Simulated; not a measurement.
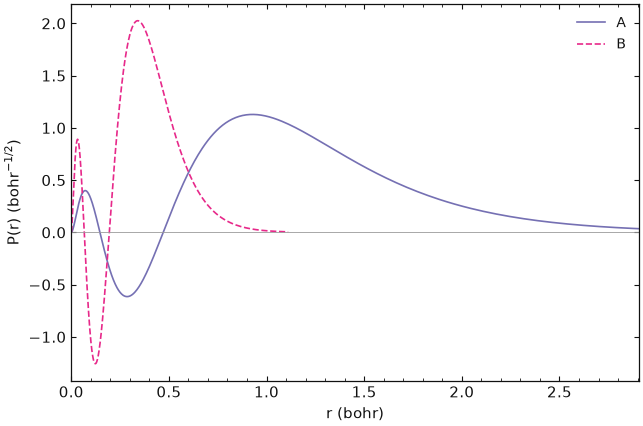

Two nuclei with the same 40 electrons, [Kr] 4d4 (high spin), were computed: At⁴⁵⁺; Rh⁵⁺. Level of theory: scalar-relativistic Kohn-Sham, BLYP, spin-polarised, spherical densities, finite nucleus. Computed with the in-house radial solver.

The plot shows P(r) = r R(r) of the 4p down orbital in both runs (large components where relativistic).

Q: Which curve belongs to which run?

Answer: A is Rh⁵⁺ (⟨r⟩ = 1.04 bohr, eigenvalue −117.2 eV); B is At⁴⁵⁺ (⟨r⟩ = 0.347 bohr, eigenvalue −2592 eV). The larger nuclear charge pulls the orbital in.

Timing: of two timed runs behind this, the shorter needed 0.19 s of wall time and the longer 0.21 s, on one thread (processor not recorded).
